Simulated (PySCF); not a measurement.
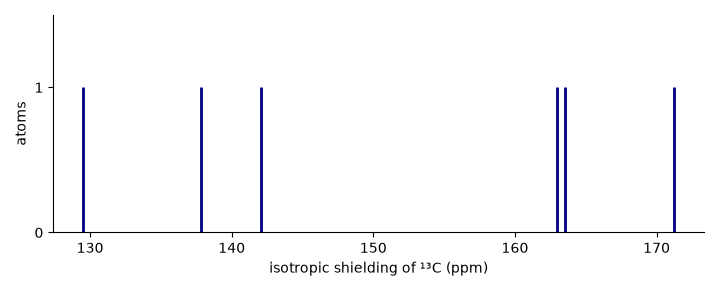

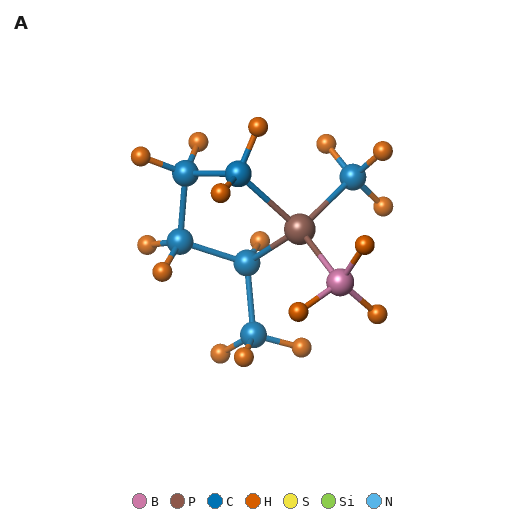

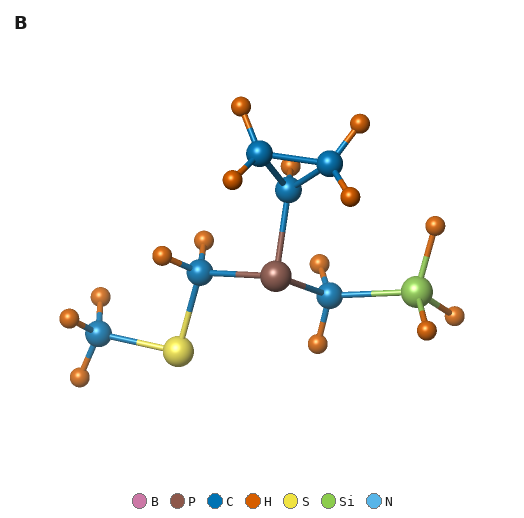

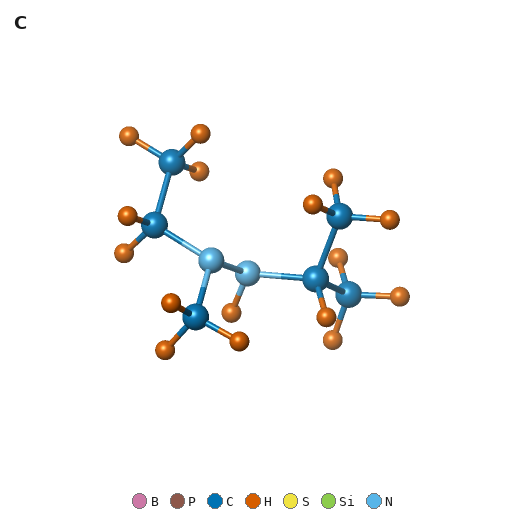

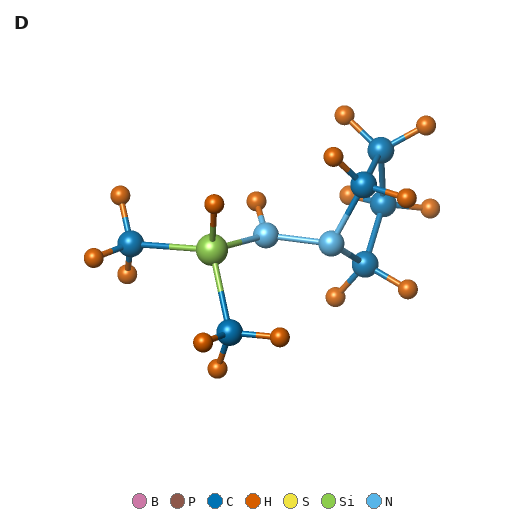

The sticks are computed shieldings of one of the molecules, for one fixed geometry (GFN2-xTB) with near-equal lines merged to their mean. Low shielding means a high chemical shift. Method: GIAO PBE0/pcSseg-1 NMR shielding, non-relativistic, gas phase (PySCF 2.14.0).

Question: Which molecule gives this pattern?

Answer: C, `CCN(C)NC(C)C`. Its 6 C atoms give lines at 129.5, 137.8, 142.1, 162.9, 163.6, 171.3 ppm.

The geometry is semi-empirical. Around B, P, Si such bond lengths and angles can be off by a tenth of an ångström or more and by several degrees, and values that hang on the shape move with them.

Timing: 4 timed runs behind this (PBE0/pcSseg-1 NMR shielding; inputs of 24 to 25 atoms) took 39 to 90 s of wall time each, on one thread of Arm Neoverse V1 or Arm Neoverse V2. The hosts were shared, so the times are rough.
